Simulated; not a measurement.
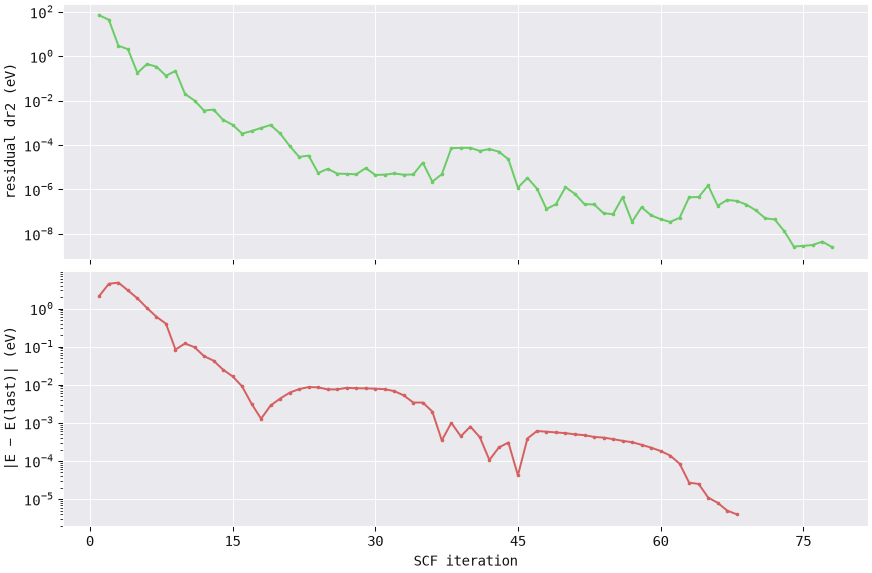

Convergence history. SCF iterations of a calculation: density residual dr2, distance of the Harris–Foulkes energy from its last value. The run: SmCuO₂ (R-3m, 4 atoms in the cell), by the program, DFT PBE+U, spin-orbit coupling, plane waves, PAW; cutoff 420 eV, 10×10×10 k-mesh, Gaussian smearing of 0.05 eV, U = 6 eV on Sm f. The run starts from the density of an earlier run. Energy differences below 3 × 10⁻⁶ eV aren't drawn.

It was still iterating, at step 78, when the time limit ended it. The residual comes down slowly and unevenly, and has reached only 2.6 × 10⁻⁹ when the run stops. The program keeps the magnetisation out of the quasi-Newton mixer until iteration 7 and then restarts the mixer with it. The residual starts near 70 and ends near 3 × 10⁻⁹ eV.

The PBE+U single point with spin-orbit coupling behind this (4 atoms in its input) was stopped at its time limit after 10 min of wall time on 4 threads of Arm Neoverse V1, with a peak memory of 2.8 GiB. The host was shared, so the time is rough. The program was a development build.
